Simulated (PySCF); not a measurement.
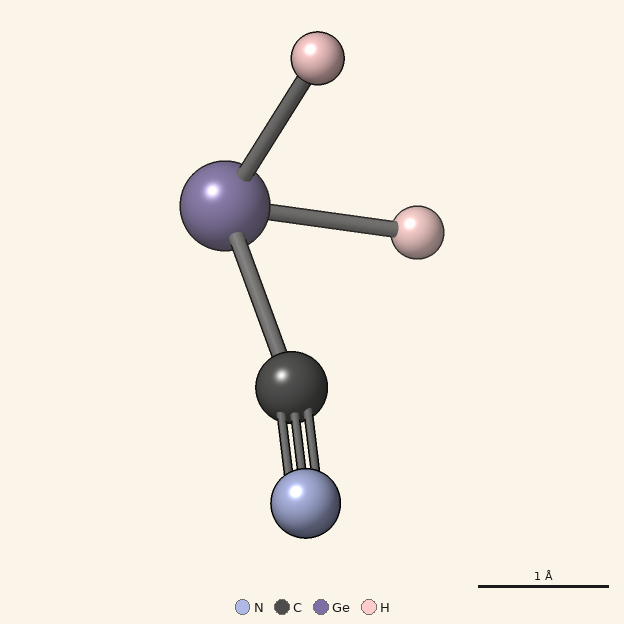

Double and triple bonds are drawn as two and three sticks.

The species has charge −1 and is a spin singlet. Computed geometry: GFN2-xTB optimisation. No frequency run is at hand to confirm it as a minimum.

> Which formula does it have?

CH₂GeN⁻, 5 atoms: 1 carbon, 2 hydrogen, 1 germanium and 1 nitrogen.

> Write the SMILES.

N#[C][GeH2-]

> Give the symmetry (Schoenflies symbol).

Cs.

> Name some functional groups or characteristic bonds that it holds.

Among them: nitrile.

More results for the same structure follow; atom numbers are the same in all pictures, views and colours differ.

## Shape

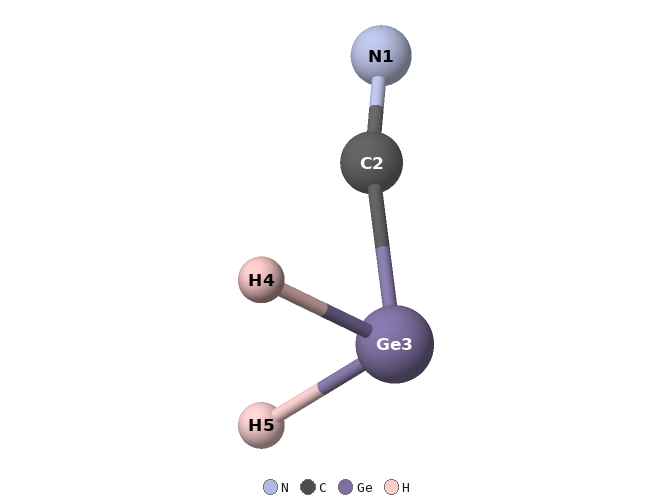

Atoms carry their numbers in the input. No frequency run is at hand to confirm it as a minimum.

> How are the neighbours of atom 3 arranged?

Ge3 has 3 neighbours (C2 at 1.97, H4 at 1.68, H5 at 1.68 Å); the arrangement is trigonal pyramidal.

## Charges

The questions are on ESP-fitted charges. No frequency run is at hand to confirm it as a minimum. Properties computed with PBE0/pcSseg-1, gas phase (PySCF 2.14.0).

> Which atom carries the highest charge (most positive or least negative)?

C2 (0.33 e).

> And the lowest?

N1 (−0.61 e).

Give the ESP-fitted charges atom by atom.

| atom | value (e) |
| --- | --- |
| N1 | −0.61 |
| C2 | 0.33 |
| Ge3 | −0.50 |
| H4 | −0.11 |
| H5 | −0.11 |

## NMR shielding

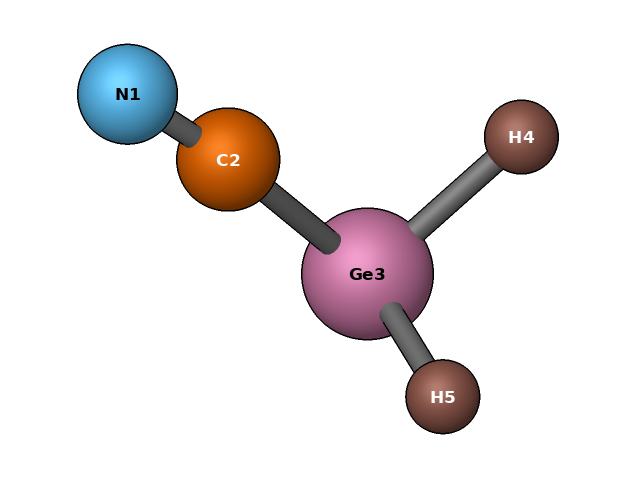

No frequency run is at hand to confirm it as a minimum. Properties computed with GIAO PBE0/pcSseg-1 NMR shielding, non-relativistic, gas phase (PySCF 2.14.0). Principal shieldings σ11 ≤ σ22 ≤ σ33, span Ω = σ33 − σ11, skew κ = 3(σiso − σ22)/Ω.

Give the shielding tensors of the N atoms.

| atom | σ11 | σ22 | σ33 | σiso | Ω | κ |
| --- | --- | --- | --- | --- | --- | --- |
| N1 | −257.5 | −255.2 | 292.4 | −73.4 | 549.9 | 0.99 |

Shieldings and span in ppm.

## Quadrupole coupling

No frequency run is at hand to confirm it as a minimum. Electric field gradients from the ground-state density, PBE0/pcSseg-1 (PySCF 2.14.0), non-relativistic apart from any core potentials.

Give the largest field-gradient component, the quadrupole coupling constant and the asymmetry for 14N at N1 (Q = 20.44 mb), 73Ge at Ge3 (Q = −196 mb), 2H at H4 (Q = 2.86 mb).

| atom | V_zz (a.u.) | e²qQ/h (MHz) | η |
| --- | --- | --- | --- |
| N1 | −0.951 | −4.57 | 0.12 |
| Ge3 | −1.775 | 81.8 | 0.53 |
| H4 | 0.089 | 0.060 | 0.10 |

The geometry is semi-empirical. Around Ge such bond lengths and angles can be off by a tenth of an ångström or more and by several degrees, and values that hang on the shape move with them.

The PBE0/pcSseg-1 NMR shielding run behind this (5 atoms in its input) took 11 s of wall time on one thread of Intel Xeon at 2.5 GHz, with a peak memory of 0.36 GiB. The host was shared with other jobs.
